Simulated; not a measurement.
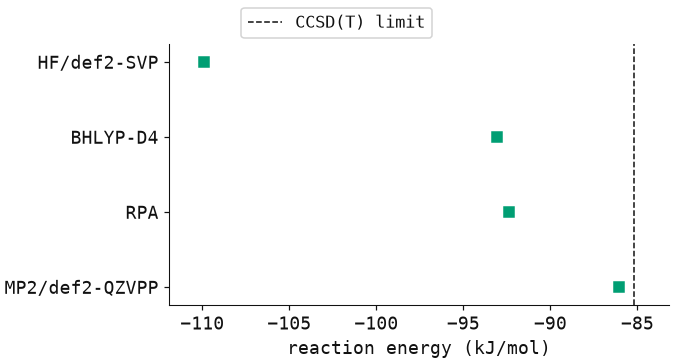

Electronic reaction energy of BPH₄S (PBS) + SiNH₄OF (N[SiH](O)F) → BSiNH₅SOF (O[SiH](F)NBS) + PH₃ (P) (SMILES in brackets) at several levels (functionals in def2-TZVPP unless a basis is named), isolated molecules at PBE0-D4 triple-zeta geometries, minima by their frequencies, no zero-point or thermal terms. The line is frozen-core CCSD(T) at the basis limit (MP2 extrapolated from triple and quadruple zeta, plus CCSD(T) less MP2 in a smaller set). RPA holds a correlation term that converges slowly with the basis, so part of the distance to the limit is basis error. The distance of HF/def2-SVP and MP2/def2-QZVPP to the limit includes basis error. The limit lies 4.5 kJ/mol from CCSD(T)/def2-TZVPP, so the line itself is uncertain by a part of that.

Question: What range do the values span, the line included?

Answer: From −109.9 kJ/mol (HF/def2-SVP) to −85.2 kJ/mol (CCSD(T) limit).

Question: Give the values.

Answer:
```csv
level,kJ/mol,less CCSD(T) limit
HF/def2-SVP,−109.9,−24.7
BHLYP-D4,−93.1,−7.9
RPA,−92.4,−7.2
MP2/def2-QZVPP,−86.1,−0.9
CCSD(T) limit,−85.2,0.0
```

Known limits of this run: one conformer of each flexible molecule.
